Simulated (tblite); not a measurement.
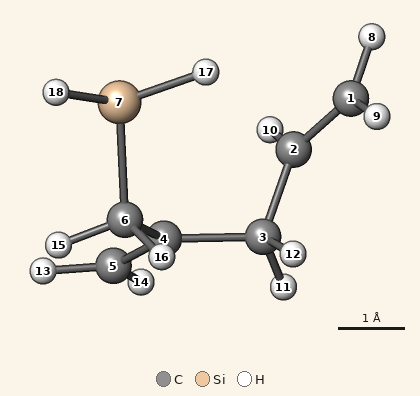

The starting structure (ball-and-stick view, seen at a tilt; atoms are numbered from 1 in the order of the input).

Geometry relaxation of C6H11Si (charge −1) (part 1 of 2)

System: C6H11Si, charge −1.
Method: GFN2-xTB geometry optimisation, gas phase (tblite 0.8.0).

The input
```
{"job": {"xc": "GFN2-xTB", "basis": "xTB", "kind": "relax"}, "charge": -1, "multiplicity": 1}
C      2.443400     0.980600    -0.109100
C      1.753200    -0.101900    -0.503300
C      0.768000    -0.836100     0.364800
C     -0.612300    -0.888200    -0.292300
C     -0.950400    -1.920100    -1.083500
C     -1.633100     0.161500     0.100200
Si    -1.433100     1.854900    -0.677400
H      3.157600     1.461300    -0.768200
H      2.291900     1.428100     0.870900
H      1.942500    -0.520800    -1.478000
H      1.132000    -1.852200     0.527000
H      0.677700    -0.384800     1.360200
H     -1.946200    -1.999700    -1.515300
H     -0.235300    -2.703200    -1.341700
H     -2.638200    -0.183900    -0.151500
H     -1.634700     0.268400     1.207000
H     -0.384400     2.636400     0.037800
H     -2.707500     2.605800    -0.552400
```

The first line tells a small driver script what to run in tblite; the rest is the geometry in Å.

Run on 1 CPU thread, shared host.

Run as:
```bash
OMP_NUM_THREADS=1 python <driver script> task.json out
```

The program's output
```
step      E/eV     max force
  0    -550.31163    1.636
  1    -550.40120    1.059
  2    -550.46194    0.792
  3    -550.49876    0.722
  4    -550.53756    0.531
  5    -550.55368    0.378
  6    -550.56819    0.309
  7    -550.57760    0.274
  8    -550.58565    0.238
  9    -550.59272    0.178
 10    -550.59785    0.176
 11    -550.60178    0.207
 12    -550.60546    0.218
 13    -550.60896    0.177
 14    -550.61221    0.152
 15    -550.61480    0.135
 16    -550.61663    0.095
 17    -550.61806    0.102
 18    -550.61966    0.120
 19    -550.62182    0.133
 20    -550.62479    0.157
 21    -550.62850    0.178
 22    -550.63243    0.159
 23    -550.63591    0.190
 24    -550.63882    0.206
 25    -550.64131    0.156
 26    -550.64318    0.099
 27    -550.64445    0.106
 28    -550.64542    0.100
 29    -550.64633    0.090
 30    -550.64723    0.076
 31    -550.64798    0.062
 32    -550.64861    0.069
 33    -550.64927    0.080
 34    -550.65014    0.089
 35    -550.65116    0.085
 36    -550.65206    0.072
 37    -550.65276    0.061
 38    -550.65338    0.065
 39    -550.65411    0.071
 40    -550.65494    0.078
 41    -550.65572    0.071
 42    -550.65637    0.068
 43    -550.65707    0.072
 44    -550.65801    0.098
 45    -550.65932    0.115
 46    -550.66097    0.096
 47    -550.66300    0.121
 48    -550.66587    0.150
 49    -550.67068    0.238
 50    -550.67823    0.376
 51    -550.68884    0.410
 52    -550.70091    0.293
 53    -550.62442    1.101
 54    -550.71491    0.238
 55    -550.71876    0.205
 56    -550.72590    0.177
 57    -550.73063    0.157
 58    -550.73691    0.195
 59    -550.74496    0.232
 60    -550.75589    0.238
 61    -550.76555    0.254
 62    -550.77951    0.410
 63    -550.77910    0.422
 64    -550.79444    0.264
 65    -550.80002    0.207
 66    -550.81297    0.225
 67    -550.81943    0.199
 68    -550.82308    0.201
 69    -550.82709    0.192
 70    -550.83223    0.174
 71    -550.83798    0.187
 72    -550.84115    0.118
 73    -550.84274    0.114
 74    -550.84433    0.105
 75    -550.84692    0.100
 76    -550.84941    0.110
 77    -550.85102    0.074
 78    -550.85201    0.071
 79    -550.85281    0.068
 80    -550.85362    0.059
 81    -550.85430    0.064
 82    -550.85478    0.051
 83    -550.85513    0.038
 84    -550.85541    0.032
 85    -550.85563    0.030
 86    -550.85581    0.031
 87    -550.85596    0.030
 88    -550.85610    0.022
 89    -550.85619    0.018
 90    -550.85626    0.018
 91    -550.85630    0.017
 92    -550.85633    0.012
 93    -550.85636    0.013
 94    -550.85640    0.013
 95    -550.85644    0.018
 96    -550.85649    0.019
 97    -550.85653    0.014
 98    -550.85656    0.011
 99    -550.85658    0.009
100    -550.85659    0.010
101    -550.85661    0.011
102    -550.85664    0.012
103    -550.85668    0.016
104    -550.85673    0.019
105    -550.85679    0.021
106    -550.85686    0.025
107    -550.85693    0.027
108    -550.85701    0.023
109    -550.85709    0.023
110    -550.85716    0.021
111    -550.85722    0.019
112    -550.85728    0.018
113    -550.85734    0.016
114    -550.85740    0.018
115    -550.85745    0.018
116    -550.85750    0.016
117    -550.85755    0.017
118    -550.85761    0.017
119    -550.85767    0.020
120    -550.85772    0.018
121    -550.85775    0.011
122    -550.85778    0.009
123    -550.85781    0.013
124    -550.85782    0.011
125    -550.85783    0.009
126    -550.85785    0.009
127    -550.85786    0.008
128    -550.85787    0.009
129    -550.85788    0.007
130    -550.85789    0.007
131    -550.85790    0.008
132    -550.85792    0.008
133    -550.85793    0.008
134    -550.85794    0.008
135    -550.85794    0.008
136    -550.85796    0.009
137    -550.85798    0.010
138    -550.85799    0.010
139    -550.85801    0.010
140    -550.85803    0.012
141    -550.85805    0.012
142    -550.85807    0.016
143    -550.85810    0.019
144    -550.85814    0.019
145    -550.85818    0.016
146    -550.85823    0.018
147    -550.85829    0.025
148    -550.85834    0.027
149    -550.85839    0.024
150    -550.85844    0.021
151    -550.85848    0.021
152    -550.85852    0.022
153    -550.85857    0.018
154    -550.85860    0.017
155    -550.85863    0.017
156    -550.85866    0.018
157    -550.85869    0.021
158    -550.85873    0.019
159    -550.85876    0.014
160    -550.85879    0.012
161    -550.85881    0.015
162    -550.85883    0.012
163    -550.85885    0.011
164    -550.85886    0.008
165    -550.85888    0.009
166    -550.85889    0.008
167    -550.85889    0.007
168    -550.85890    0.005
169    -550.85891    0.006
170    -550.85891    0.006
171    -550.85891    0.005
172    -550.85892    0.005
173    -550.85892    0.005
174    -550.85893    0.007
175    -550.85894    0.008
176    -550.85895    0.018
177    -550.85897    0.018
178    -550.85698    0.192
179    -550.85893    0.039
180    -550.85896    0.031
181    -550.85912    0.016
182    -550.85929    0.027
183    -550.85886    0.037
184    -550.85964    0.059
185    -550.85874    0.181
186    -550.86021    0.053
187    -550.86073    0.045
188    -550.86238    0.203
189    -550.86389    0.043
190    -550.86606    0.067
191    -550.86397    0.291
192    -550.86893    0.082
193    -550.87038    0.073
194    -550.86875    0.254
195    -550.87339    0.072
196    -550.87452    0.069
197    -550.87583    0.120
198    -550.87694    0.052
199    -550.87766    0.048
200    -550.87893    0.054
201    -550.87952    0.058
202    -550.88019    0.052
203    -550.88077    0.049
204    -550.88130    0.049
205    -550.88174    0.046
206    -550.88213    0.041
207    -550.88242    0.035
208    -550.88265    0.035
209    -550.88286    0.035
210    -550.88305    0.031
211    -550.88318    0.022
212    -550.88327    0.020
213    -550.88331    0.013
214    -550.88334    0.013
215    -550.88336    0.009
216    -550.88337    0.010
217    -550.88338    0.008
218    -550.88339    0.007
219    -550.88340    0.008
220    -550.88341    0.006
221    -550.88342    0.006
222    -550.88343    0.005
223    -550.88343    0.005
224    -550.88344    0.005
225    -550.88344    0.004
226    -550.88344    0.005
227    -550.88345    0.005
228    -550.88345    0.005
229    -550.88345    0.005
230    -550.88346    0.003
231    -550.88346    0.002
```

Trajectory as extended XYZ (Å, eV, eV/Å), 12 frames, from step=0 to step=231
```
18
Properties=species:S:1:pos:R:3:forces:R:3 step=0 energy=-550.31163
C     2.4434    0.9806   -0.1091   -0.3080  -0.4710  -0.0580
C     1.7532   -0.1019   -0.5033    0.3260   0.6390   0.7560
C     0.7680   -0.8361    0.3648   -0.4380   0.3340  -0.3740
C    -0.6123   -0.8882   -0.2923   -0.9580  -0.0330   0.3290
C    -0.9504   -1.9201   -1.0835    0.2690   0.4590   0.3060
C    -1.6331    0.1615    0.1002    0.5040  -0.9850   0.7640
Si   -1.4331    1.8549   -0.6774    0.5960   0.9930  -1.1560
H     3.1576    1.4613   -0.7682   -0.1670  -0.0310   0.1740
H     2.2919    1.4281    0.8709    0.0550  -0.1240  -0.3610
H     1.9425   -0.5208   -1.4780   -0.1530  -0.0730  -0.1130
H     1.1320   -1.8522    0.5270    0.0090  -0.2690  -0.1400
H     0.6777   -0.3848    1.3602    0.0770   0.2310  -0.2290
H    -1.9462   -1.9997   -1.5153    0.3690   0.0250   0.0680
H    -0.2353   -2.7032   -1.3417   -0.2320   0.2350  -0.0050
H    -2.6382   -0.1839   -0.1515    0.0760  -0.1190  -0.1660
H    -1.6347    0.2684    1.2070    0.1970  -0.1920  -0.2140
H    -0.3844    2.6364    0.0378   -0.4900  -0.3310   0.0640
H    -2.7075    2.6058   -0.5524    0.2670  -0.2880   0.3560
18
Properties=species:S:1:pos:R:3:forces:R:3 step=21 energy=-550.62850
C     2.3952    0.9573   -0.1101    0.0230   0.0870   0.0050
C     1.6657   -0.0768   -0.4934    0.0550   0.0060   0.0030
C     0.7154   -0.8065    0.3962   -0.0340  -0.0020  -0.0360
C    -0.6585   -0.9095   -0.2276   -0.1310   0.0320   0.0640
C    -0.9265   -1.8902   -1.0928    0.0590   0.0330  -0.0280
C    -1.6044    0.1359    0.1332   -0.1130   0.0910   0.0210
Si   -1.2833    1.7975   -0.8539   -0.0540  -0.1680   0.0250
H     3.0833    1.4579   -0.7712   -0.0070   0.0100  -0.0510
H     2.2990    1.3851    0.8747    0.0170  -0.0360   0.0260
H     1.7578   -0.4713   -1.4969   -0.0380   0.0180  -0.0070
H     1.1061   -1.8185    0.5625    0.0180  -0.0380   0.0410
H     0.6535   -0.2915    1.3591    0.0040  -0.0370  -0.0140
H    -1.8890   -1.9877   -1.5706    0.0120   0.0510   0.0370
H    -0.1768   -2.6045   -1.3980    0.0540  -0.0730  -0.0150
H    -2.6248   -0.1661   -0.1072   -0.0540  -0.0400  -0.0820
H    -1.5709    0.3546    1.2059    0.0730  -0.0340   0.0240
H    -0.3631    2.4882    0.0865    0.0070   0.0560   0.0070
H    -2.5874    2.4526   -0.5012    0.1090   0.0440  -0.0180
18
Properties=species:S:1:pos:R:3:forces:R:3 step=42 energy=-550.65637
C     2.3874    0.9726   -0.1161    0.0080  -0.0080   0.0010
C     1.5840   -0.0134   -0.4917   -0.0130   0.0140  -0.0050
C     0.6936   -0.7890    0.4269    0.0030  -0.0030  -0.0150
C    -0.6852   -0.9269   -0.1752    0.0270   0.0270  -0.0520
C    -0.9058   -1.8723   -1.0889   -0.0030  -0.0560   0.0290
C    -1.6548    0.1037    0.1764   -0.0010  -0.0030  -0.0030
Si   -1.1855    1.6835   -0.8495    0.0430   0.0470  -0.0240
H     3.0082    1.4988   -0.8222    0.0140   0.0160  -0.0090
H     2.4200    1.3292    0.9005   -0.0020  -0.0150   0.0300
H     1.5594   -0.3323   -1.5240   -0.0190   0.0180  -0.0190
H     1.1236   -1.7919    0.5663    0.0000   0.0190   0.0300
H     0.6483   -0.2932    1.4010   -0.0140  -0.0210  -0.0260
H    -1.8590   -1.9691   -1.5847    0.0060  -0.0140   0.0180
H    -0.1308   -2.5567   -1.4035   -0.0070  -0.0390  -0.0140
H    -2.6617   -0.1973   -0.1212   -0.0260   0.0050   0.0190
H    -1.6538    0.3081    1.2527    0.0010  -0.0070   0.0180
H    -0.2604    2.3834    0.0765   -0.0310   0.0210   0.0280
H    -2.4363    2.4690   -0.6282    0.0130  -0.0010  -0.0070
18
Properties=species:S:1:pos:R:3:forces:R:3 step=63 energy=-550.77910
C     2.5101    0.9355   -0.0898   -0.0930   0.0230  -0.1500
C     1.3174    0.4434   -0.6119    0.2760  -0.1900   0.1710
C     0.6862   -0.6890    0.1965    0.1430  -0.0470   0.0840
C    -0.7107   -0.9988   -0.2191    0.0070  -0.2590  -0.1240
C    -1.0428   -2.1356   -0.8209    0.0370   0.0870   0.0840
C    -1.6570    0.0992    0.0250    0.0030   0.0380   0.0780
Si   -0.7844    1.7170   -0.5184   -0.1660   0.3680   0.1230
H     3.1117    1.6013   -0.6927    0.0500   0.0430   0.0260
H     2.7144    0.9788    0.9775   -0.2650   0.0890  -0.1740
H     1.3536    0.2641   -1.6906   -0.1520  -0.0450   0.2310
H     1.3177   -1.5920    0.1466   -0.0780   0.0800  -0.1500
H     0.6756   -0.3839    1.2487    0.0080   0.0910   0.0180
H    -2.0540   -2.3350   -1.1356   -0.0980  -0.0380  -0.0570
H    -0.3247   -2.9143   -1.0104    0.1060  -0.1160  -0.0830
H    -2.6061   -0.0996   -0.4748   -0.0850   0.0590  -0.0580
H    -1.8640    0.1605    1.0958   -0.0060   0.0000   0.1210
H    -0.6789    2.5385    0.7371   -0.0150  -0.1370  -0.1800
H    -1.9726    2.4162   -1.1679    0.3270  -0.0470   0.0400
```

Time and hardware: the GFN2-xTB geometry optimisation behind this (18 atoms in its input) took 1.6 s on one thread of Intel Xeon Platinum 8488C. The machine was shared with other jobs, which can slow a run.
